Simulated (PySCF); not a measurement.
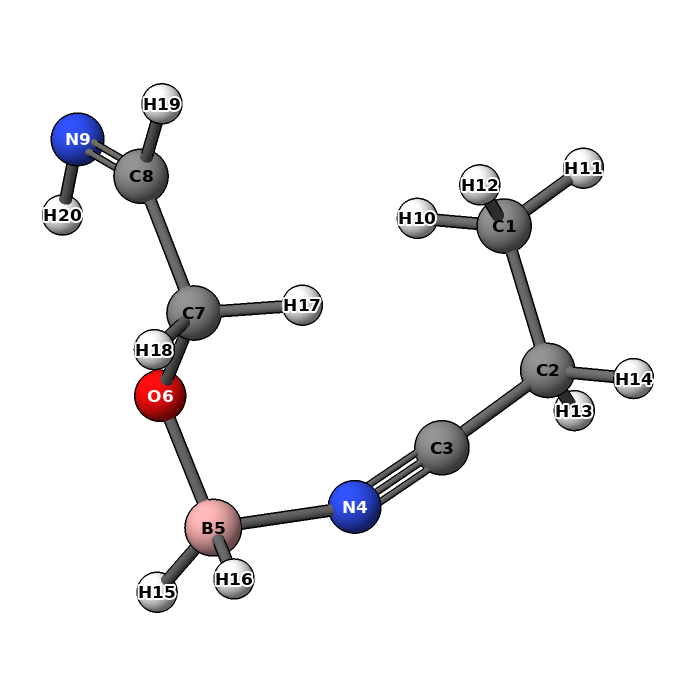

The questions are on Hirshfeld charges. Computed geometry: GFN2-xTB optimisation. No frequency run is at hand to confirm it as a minimum. Level of theory: PBE0/pcSseg-1, gas phase (PySCF 2.14.0).

List the Hirshfeld charges.

| atom | value (e) |
| --- | --- |
| C1 | −0.09 |
| C2 | −0.02 |
| C3 | 0.18 |
| N4 | −0.01 |
| B5 | 0.02 |
| O6 | −0.20 |
| C7 | −0.01 |
| C8 | 0.04 |
| N9 | −0.25 |
| H10 | 0.06 |
| H11 | 0.06 |
| H12 | 0.05 |
| H13 | 0.08 |
| H14 | 0.08 |
| H15 | −0.09 |
| H16 | −0.09 |
| H17 | 0.02 |
| H18 | 0.04 |
| H19 | 0.04 |
| H20 | 0.09 |

The geometry is semi-empirical. Around B such bond lengths and angles can be off by a tenth of an ångström or more and by several degrees, and values that hang on the shape move with them.

The PBE0/pcSseg-1 NMR shielding run behind this (20 atoms in its input) took 34 s of wall time on one thread of Arm Neoverse V2, with a peak memory of 0.93 GiB. The host was shared, so the time is rough.
